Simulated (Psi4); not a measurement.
# AlNH5F (SMILES [NH3+][AlH2-][F]) at HF/6-311+G(d,p)

Aim: the vertical electron affinity of AlNH5F at HF/6-311+G**, from 2 runs. 

Program for the calculation: Psi4 1.11.

1 further run of the same task is left out (set aside as unsound or not needed).

### 1 The system as given

AlNH5F has 8 atoms, charge 0, and is taken as a singlet. SMILES: `[NH3+][AlH2-][F]`. The shape comes from GFN2-xTB, which is rough for such elements, and wasn't checked as a minimum.

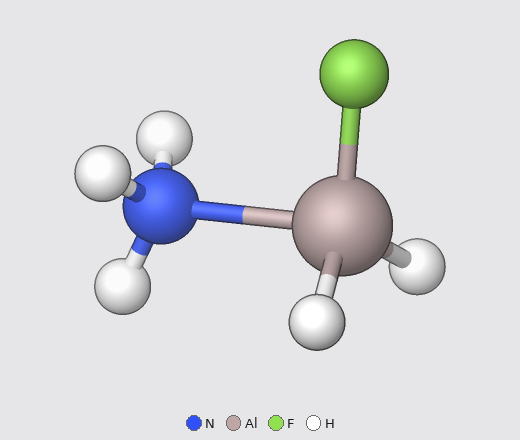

Viewed from a chosen angle; nitrogen blue, aluminium light grey, fluorine green, hydrogen white.

### 2 Energy and forces at HF/6-311+G(d,p)

Input file run.py:

```python
import numpy as np
from ase.calculators.psi4 import Psi4
from ase import Atoms

atoms = Atoms(['N', 'Al', 'F', 'H', 'H', 'H', 'H', 'H'], positions=[
    [-0.575430, 0.776930, -0.227880],
    [0.571270, -0.897700, 0.211280],
    [1.772400, -0.035390, 0.967820],
    [-0.008000, 1.411570, -0.786860],
    [-1.440790, 0.594200, -0.725840],
    [-0.798560, 1.246050, 0.648020],
    [0.879050, -1.416870, -1.209910],
    [-0.399940, -1.678800, 1.123360],
])
calc = Psi4(atoms=atoms, method='hf', basis='6-311+G**', memory='1600MB', num_threads=1, charge=0, multiplicity=1, label='alfh5n', reference='rhf')
calc.psi4.set_options({'puream': True, 'e_convergence': 1e-09, 'd_convergence': 1e-08, 'scf_type': 'pk'})
atoms.calc = calc

forces = atoms.get_forces()
print(f'energy: {atoms.get_potential_energy():.6f} eV')
print('forces / eV A^-1')
print(np.round(forces, 5))
```

Run with:

```console
$ python run.py
```

alfh5n.dat:

```text
gradient() will perform analytic gradient computation.

   => Loading Basis Set <=

    Name: 6-311+G**
    Role: ORBITAL
    Keyword: BASIS

         ---------------------------------------------------------
                                   SCF
                              RHF Reference
                        1 Threads,   1525 MiB Core
         ---------------------------------------------------------

  ==> Geometry <==

    Molecular point group: c1
    Full point group: C1

    Geometry (in Angstrom), charge = 0, multiplicity = 1:

       Center              X                  Y                   Z               Mass
    ------------   -----------------  -----------------  -----------------  -----------------
         N           -1.179018982987     0.990040492493    -0.534514014766    14.003074004430
         AL          -0.032318982987    -0.684589507507    -0.095354014766    26.981538530000
         F            1.168811017013     0.177720492493     0.661185985234    18.998403162730
         H           -0.611588982987     1.624680492493    -1.093494014766     1.007825032230
         H           -2.044378982987     0.807310492493    -1.032474014766     1.007825032230
         H           -1.402148982987     1.459160492493     0.341385985234     1.007825032230
         H            0.275461017013    -1.203759507507    -1.516544014766     1.007825032230
         H           -1.003528982987    -1.465689507507     0.816725985234     1.007825032230

  Running in c1 symmetry.

  Rotational constants: A =      0.49057  B =      0.21692  C =      0.16505 [cm^-1]
  Rotational constants: A =  14707.05049  B =   6503.15084  C =   4947.95316 [MHz]
  Nuclear repulsion =  113.154960667892112

  Charge       = 0
  Multiplicity = 1
  Electrons    = 34
  Nalpha       = 17
  Nbeta        = 17

  ==> Algorithm <==

  SCF Algorithm Type is PK.
  DIIS enabled.
  MOM disabled.
  Fractional occupation disabled.
  Guess Type is SAD.
  Energy threshold   = 1.00e-09
  Density threshold  = 1.00e-08
  Integral threshold = 1.00e-12

  ==> Primary Basis <==

  Basis Set: 6-311+G**
    Blend: 6-311+G**
    Number of shells: 54
    Number of basis functions: 104
    Number of Cartesian functions: 107
    Spherical Harmonics?: true
    Max angular momentum: 2

  ==> Integral Setup <==

  Using in-core PK algorithm.
   Calculation information:
      Number of atoms:                   8
      Number of AO shells:              54
      Number of primitives:             93
      Number of atomic orbitals:       107
      Number of basis functions:       104

      Integral cutoff                 1.00e-12
      Number of threads:                 1

  Performing in-core PK
  Using 29817060 doubles for integral storage.
  We computed 998048 shell quartets total.
  Whereas there are 1103355 unique shell quartets.

  ==> DiskJK: Disk-Based J/K Matrices <==

    J tasked:                  Yes
    K tasked:                  Yes
    wK tasked:                  No
    Memory [MiB]:             1144
    Schwarz Cutoff:          1E-12

  Minimum eigenvalue in the overlap matrix is 8.5961345075E-04.
  Reciprocal condition number of the overlap matrix is 1.0662223593E-04.
    Using symmetric orthogonalization.

  ==> Pre-Iterations <==

  SCF Guess: Superposition of Atomic Densities via on-the-fly atomic UHF (no occupation information).

   -------------------------
    Irrep   Nso     Nmo
   -------------------------
     A        104     104
   -------------------------
    Total     104     104
   -------------------------

  ==> Iterations <==

                        Total Energy        Delta E     RMS |[F,P]|

   @RHF iter SAD:  -397.78788189478388   -3.97788e+02   0.00000e+00
   @RHF iter   1:  -398.74987055075860   -9.61989e-01   5.27238e-03 ADIIS/DIIS
   @RHF iter   2:  -398.83925498706145   -8.93844e-02   3.20132e-03 ADIIS/DIIS
   @RHF iter   3:  -398.87181301026948   -3.25580e-02   3.75576e-04 ADIIS/DIIS
   @RHF iter   4:  -398.87282002062534   -1.00701e-03   1.24900e-04 ADIIS/DIIS
   @RHF iter   5:  -398.87292393000524   -1.03909e-04   3.56707e-05 DIIS
   @RHF iter   6:  -398.87293197664309   -8.04664e-06   7.17818e-06 DIIS
   @RHF iter   7:  -398.87293257996345   -6.03320e-07   1.44448e-06 DIIS
   @RHF iter   8:  -398.87293260703188   -2.70684e-08   3.42913e-07 DIIS
   @RHF iter   9:  -398.87293260850743   -1.47554e-09   6.58191e-08 DIIS
   @RHF iter  10:  -398.87293260856268   -5.52518e-11   1.09133e-08 DIIS
   @RHF iter  11:  -398.87293260856336   -6.82121e-13   2.29876e-09 DIIS
  Energy and wave function converged.

  ==> Post-Iterations <==

    Orbital Energies [Eh]
    ---------------------

    Doubly Occupied:

       1A    -58.439957     2A    -26.211103     3A    -15.638440
       4A     -4.852264     5A     -3.168824     6A     -3.168241
       7A     -3.166919     8A     -1.500507     9A     -1.242262
      10A     -0.728781    11A     -0.725439    12A     -0.653447
      13A     -0.598932    14A     -0.586992    15A     -0.568776
      16A     -0.465141    17A     -0.401778

    Virtual:

      18A      0.038841    19A      0.063383    20A      0.066446
      21A      0.078607    22A      0.124232    23A      0.151316
      24A      0.155831    25A      0.156818    26A      0.178287
      27A      0.214382    28A      0.224195    29A      0.239959
      30A      0.240595    31A      0.278527    32A      0.317395
      33A      0.343455    34A      0.364545    35A      0.377909
      36A      0.397906    37A      0.435802    38A      0.447174
      39A      0.486532    40A      0.542543    41A      0.556593
      42A      0.564166    43A      0.621385    44A      0.634389
      45A      0.714005    46A      0.723965    47A      0.814686
      48A      0.902289    49A      0.927778    50A      0.951355
      51A      0.961267    52A      0.967158    53A      1.001970
      54A      1.034617    55A      1.075910    56A      1.169083
      57A      1.345465    58A      1.364146    59A      1.419148
      60A      1.616960    61A      1.667685    62A      1.684392
      63A      1.702681    64A      1.772289    65A      1.817196
      66A      1.829116    67A      1.920713    68A      1.968770
      69A      1.978345    70A      2.086049    71A      2.154008
      72A      2.165857    73A      2.249158    74A      2.410160
      75A      2.412141    76A      2.533748    77A      2.764482
      78A      2.788042    79A      2.912703    80A      2.922968
      81A      2.940495    82A      3.003029    83A      3.070994
      84A      3.128053    85A      3.354371    86A      3.355598
      87A      4.292253    88A      4.297030    89A      4.346343
      90A      4.361676    91A      4.519120    92A      4.600812
      93A      4.973839    94A      5.112121    95A      5.129255
      96A      7.033885    97A      7.041534    98A      7.066513
      99A      8.902802   100A      9.047236   101A      9.110197
     102A     36.962105   103A     68.866059   104A    123.090741

    Final Occupation by Irrep:
              A
    DOCC [    17 ]
    NA   [    17 ]
    NB   [    17 ]

  @RHF Final Energy:  -398.87293260856336

   => Energetics <=

    Nuclear Repulsion Energy =            113.1549606678921123
    One-Electron Energy =                -779.8201772535255714
    Two-Electron Energy =                 267.7922839770701557
    Total Energy =                       -398.8729326085633602

Computation Completed

Properties will be evaluated at   0.000000,   0.000000,   0.000000 [a0]

Properties computed using the SCF density matrix

 Multipole Moments:

 ------------------------------------------------------------------------------------
     Multipole            Electronic (a.u.)      Nuclear  (a.u.)        Total (a.u.)
 ------------------------------------------------------------------------------------

 L = 1.  Multiply by 2.5417464519 to convert [e a0] to [Debye]
 Dipole X            :          3.9974832           -5.5561074           -1.5586242
 Dipole Y            :         -0.2084752            1.6096815            1.4012063
 Dipole Z            :          2.1647143           -2.8627962           -0.6980819
 Magnitude           :                                                    2.2090737

 ------------------------------------------------------------------------------------

	total time  =          2 seconds =       0.03 minutes

         ------------------------------------------------------------
                                   SCF GRAD
         ------------------------------------------------------------

  ==> Geometry <==

    Molecular point group: c1
    Full point group: C1

    Geometry (in Angstrom), charge = 0, multiplicity = 1:

       Center              X                  Y                   Z               Mass
    ------------   -----------------  -----------------  -----------------  -----------------
         N           -1.179018982987     0.990040492493    -0.534514014766    14.003074004430
         AL          -0.032318982987    -0.684589507507    -0.095354014766    26.981538530000
         F            1.168811017013     0.177720492493     0.661185985234    18.998403162730
         H           -0.611588982987     1.624680492493    -1.093494014766     1.007825032230
         H           -2.044378982987     0.807310492493    -1.032474014766     1.007825032230
         H           -1.402148982987     1.459160492493     0.341385985234     1.007825032230
         H            0.275461017013    -1.203759507507    -1.516544014766     1.007825032230
         H           -1.003528982987    -1.465689507507     0.816725985234     1.007825032230

  Nuclear repulsion =  113.154960667892112

  ==> Basis Set <==

  Basis Set: 6-311+G**
    Blend: 6-311+G**
    Number of shells: 54
    Number of basis functions: 104
    Number of Cartesian functions: 107
    Spherical Harmonics?: true
    Max angular momentum: 2

  ==> DirectJKGrad: Integral-Direct SCF Gradients <==

    Gradient:                    1
    J tasked:                  Yes
    K tasked:                  Yes
    wK tasked:                  No
    Integrals threads:           1
    Schwarz Cutoff:          1E-12

  -Total Gradient:
     Atom            X                  Y                   Z
    ------   -----------------  -----------------  -----------------
       1        0.001350909809    -0.009873405127    -0.000294477841
       2        0.010409353538    -0.004170234051     0.005047731538
       3       -0.011523273879    -0.007114515790    -0.007077112236
       4        0.008973726921     0.006601111841    -0.007202045200
       5       -0.009436444578    -0.002467077068    -0.005503007710
       6       -0.001802208820     0.004317408691     0.012360106016
       7       -0.004668310345     0.005190373169     0.011705871759
       8        0.006696247355     0.007516338333    -0.009037066326

	total time  =          3 seconds =       0.05 minutes
```

On the terminal:

```text
energy: -10853.885344 eV
forces / eV A^-1
[[-0.06947  0.50771  0.01514]
 [-0.53527  0.21444 -0.25956]
 [ 0.59255  0.36584  0.36392]
 [-0.46145 -0.33944  0.37034]
 [ 0.48524  0.12686  0.28298]
 [ 0.09267 -0.22201 -0.63558]
 [ 0.24005 -0.2669  -0.60194]
 [-0.34433 -0.38651  0.4647 ]]
```

Wall time 6.6 s (1 thread of Intel Xeon Platinum 8559C (Emerald Rapids), shared host); peak memory 0.42 GiB.

(Continued in part 2 of 2.)
